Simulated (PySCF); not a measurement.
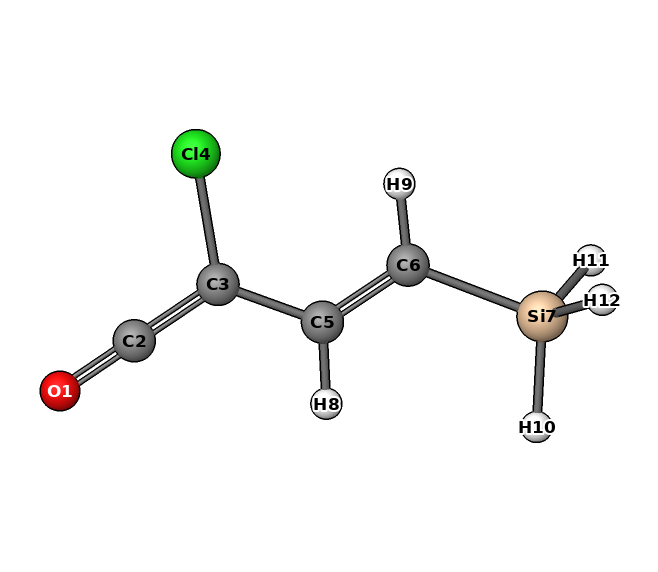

The questions are on ESP-fitted charges. The geometry was computed by an optimisation with GFN2-xTB. No frequency run is at hand to confirm it as a minimum. Method: PBE0/pcSseg-1, gas phase (PySCF 2.14.0).

### Which atom carries the highest charge (most positive or least negative)?

C2 (0.62 e).

### And the lowest?

C3 (−0.48 e).

List the ESP-fitted charges.

```
atom  value (e)
  O1      −0.29
  C2       0.62
  C3      −0.48
 Cl4       0.02
  C5       0.07
  C6      −0.41
 Si7       0.36
  H8       0.15
  H9       0.21
 H10      −0.09
 H11      −0.08
 H12      −0.08
```

The geometry is semi-empirical. Around Si such bond lengths and angles can be off by a tenth of an ångström or more and by several degrees, and values that hang on the shape move with them.

Cost: the PBE0/pcSseg-1 NMR shielding run behind this (12 atoms in its input) took 21 s of wall time on one thread of AMD EPYC 7R43, with a peak memory of 0.76 GiB. The host was shared, so the time is rough.
